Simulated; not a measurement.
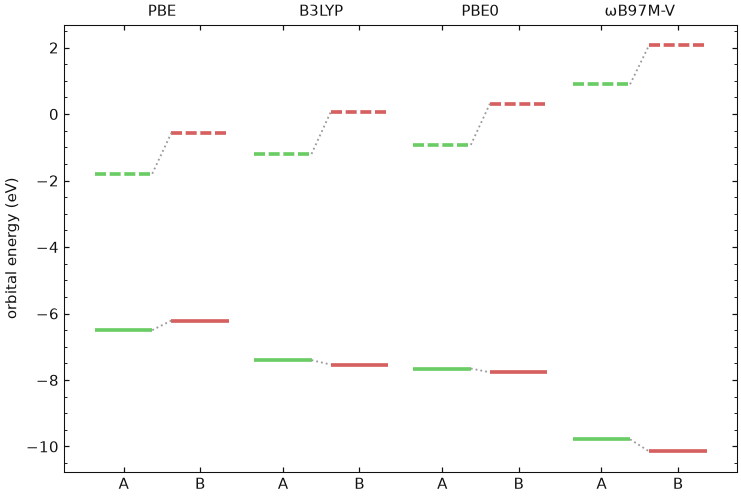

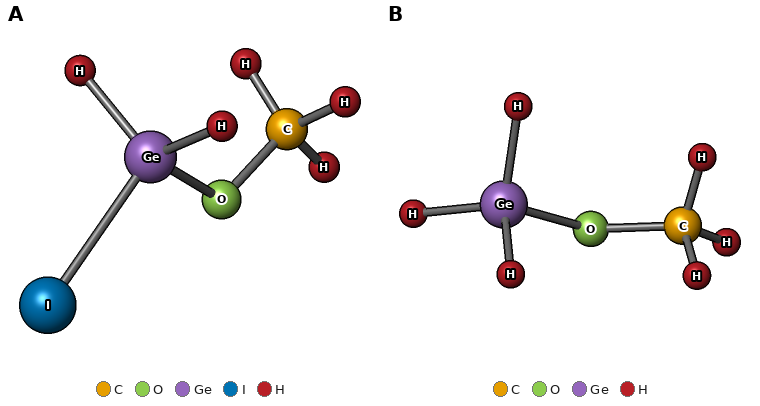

One change: A, CH₅GeIO (SMILES C[O][GeH2][I]), becomes B, CH₆GeO (SMILES C[O][GeH3]). I on Ge is replaced by H. HOMO (solid) and LUMO (dashed) computed in def2-TZVPP at PBE0-D4/def2-TZVP geometries, both minima by their frequencies, gas phase. Empty levels above zero depend strongly on the basis.

Question: What does the change do to HOMO and LUMO?

Answer: PBE: the HOMO rises by 0.29 eV, the LUMO rises by 1.23 eV, and the separation goes from 4.71 to 5.64 eV. B3LYP: the HOMO falls by 0.13 eV, the LUMO rises by 1.26 eV, and the separation goes from 6.20 to 7.59 eV. PBE0: the HOMO falls by 0.11 eV, the LUMO rises by 1.24 eV, and the separation goes from 6.73 to 8.08 eV. ωB97M-V: the HOMO falls by 0.36 eV, the LUMO rises by 1.18 eV, and the separation goes from 10.68 to 12.23 eV.

Question: Do the functionals agree on the effect?

Answer: Not on every direction; the HOMO shift lies between −0.36 and 0.29 eV and the LUMO shift between 1.18 and 1.26 eV, while the separations themselves differ by up to 6.6 eV between functionals.

Note: core potentials past krypton; spin-orbit coupling is left out, and with I it can shift these values; one conformer of each flexible molecule.
